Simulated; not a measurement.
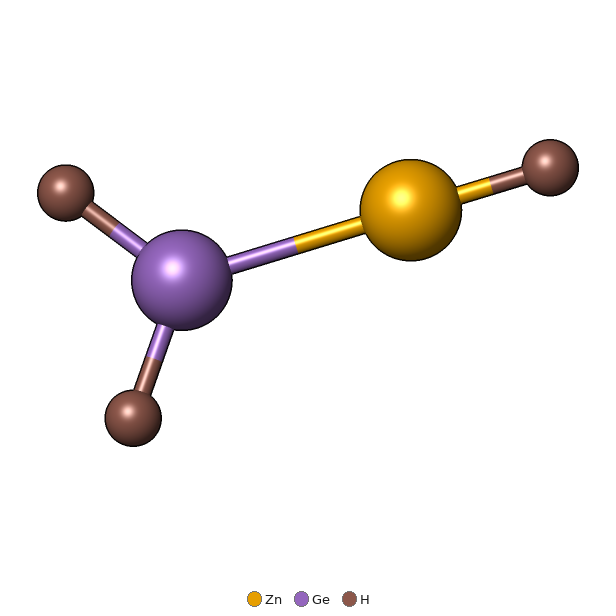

The species has charge +1 and is a spin singlet. Computed geometry: PBE0-D4/def2-TZVP optimisation. No frequency run is at hand to confirm it as a minimum. Level of theory: RKS PBE0-D4/def2-TZVPP.

Predict the main results.

The species is GeH₃Zn⁺ (`[ZnH][GeH2+]`).
- HOMO energy (Kohn–Sham orbital): −13.38 eV
- LUMO energy (Kohn–Sham orbital): −9.36 eV
- HOMO–LUMO gap: 4.01 eV

The PBE0-D4/def2-TZVPP run behind this (5 atoms in its input) needed 2.6 s of wall time on 2 threads of Arm Neoverse V1. The host was shared, and the program was a development build.
